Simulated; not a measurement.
# The atoms of 55SiO₂–25B₂O₃–10CaO–10K₂O (mol %) glass

A 55SiO₂–25B₂O₃–10CaO–10K₂O (mol %) glass at 2.43 g/cm³. 68 atoms were held at 3000 K as a melt, then quenched to 300 K at 20 K/ps, with Guillot and Sator's pair potential (2007) with the boron terms of Wang and co-workers (2018), and the energy was minimised. The frame is the periodic cell; solids at its faces reach over the edge.

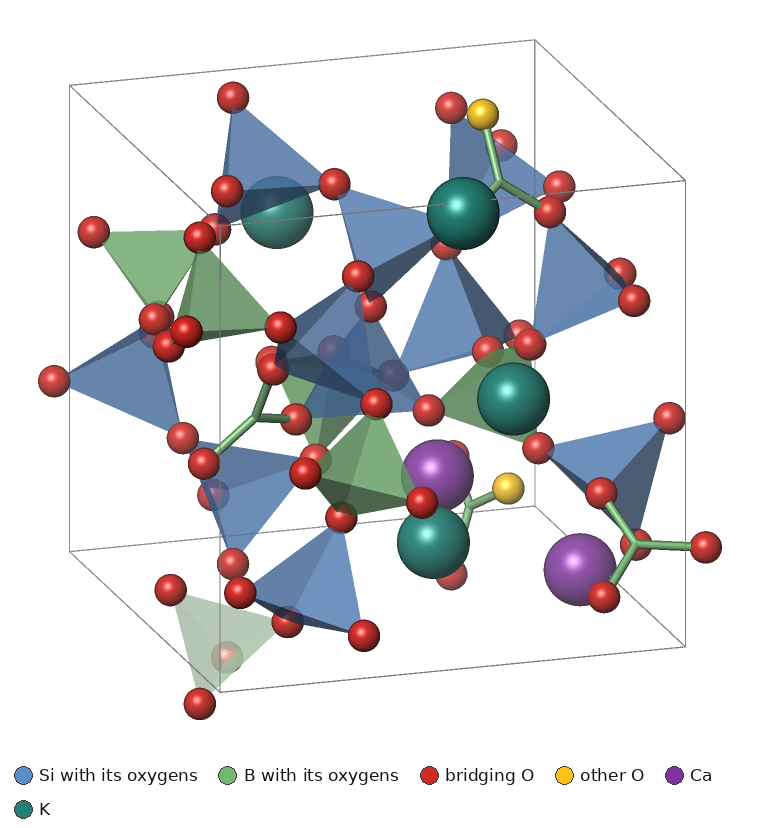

Each solid has a Si or B atom inside and that atom's oxygens at its corners; atoms with fewer than four oxygens are drawn with sticks. 39 of the 41 oxygens (red) bridge: they belong to two or more such atoms. The other 2 (yellow) don't. Neighbouring groups share one corner each, never an edge.

Values given without a source come from calculations.

Measured cost: 8.9 s on 4 threads of Arm Neoverse V1, shared host (SCF, PBE, K4Ca2Si11B10O41, 68 atoms, k-mesh 1×1×1, cutoff 420 eV).
